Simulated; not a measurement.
```xyz
7
charge 0, multiplicity 1
C    -1.2535    0.2138   -0.5091
Si    0.4217    0.1434    0.1846
O     1.2847   -1.0590   -0.0394
H    -1.5799   -0.4466   -0.9624
H    -1.9274    1.1452   -0.3416
H     0.7076    1.1641    1.0568
H     2.1173   -1.1006    0.4423
```

Geometry: atoms displaced at random (about 0.12 Å) from a stationary point of PBE0-D4.

What structure does this define?

Formula CH₄OSi. Its SMILES string is `C=[SiH]O`. It has no ring. Among its groups: Si–H bond, Si–O bond. Coordination: 1 C trigonal planar; 1 Si trigonal planar; 1 O bent.

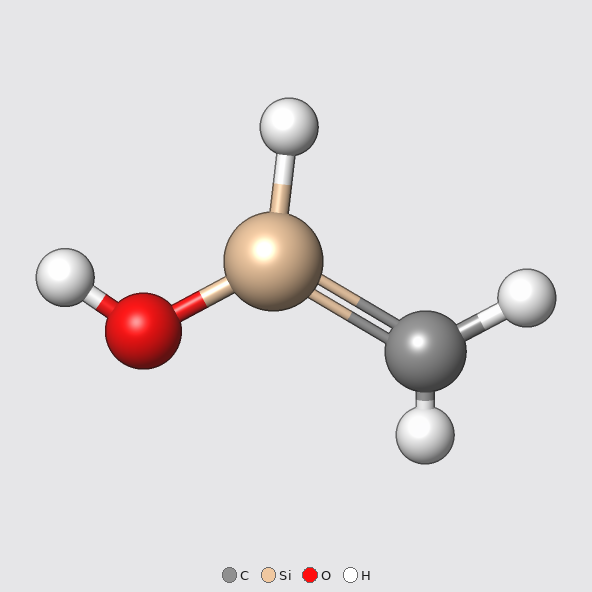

Simulated data, not a measurement (program: the program).

The r2SCAN-D4/def2-TZVPP run behind this (7 atoms in its input) needed 3.7 s of wall time on 2 threads (processor not recorded). The program was a development build.
